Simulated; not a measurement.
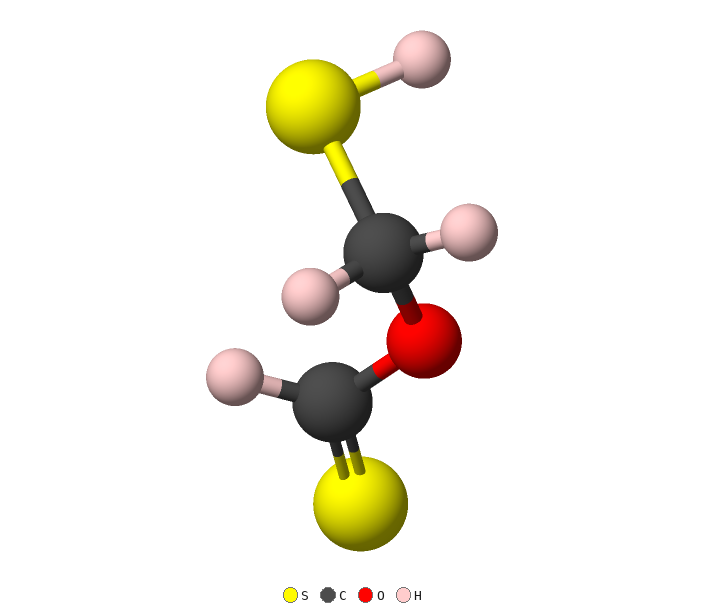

(Drawn from a calculation with the program.)

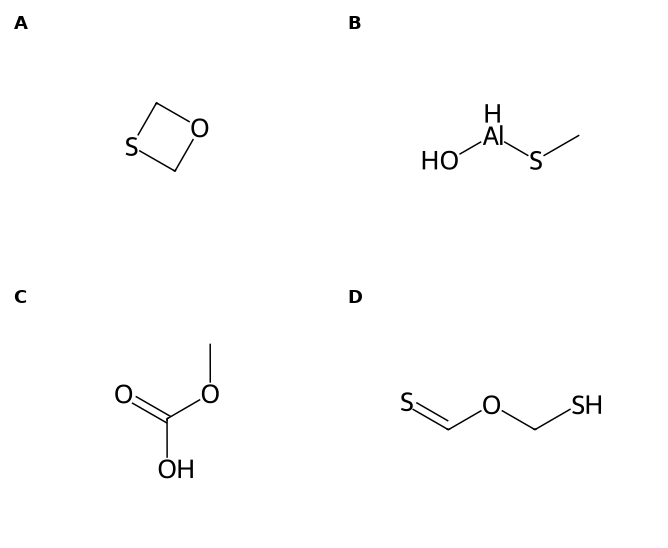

Question: The first picture shows one of the molecules drawn in the second. Which?

Answer: D, `S=COCS`.

Run times: 4 timed runs behind this needed 4.7 to 26 s of wall time each, on 2 to 4 threads of various AMD EPYC, Arm Neoverse and Intel Xeon processors. Shared hosts; development build.
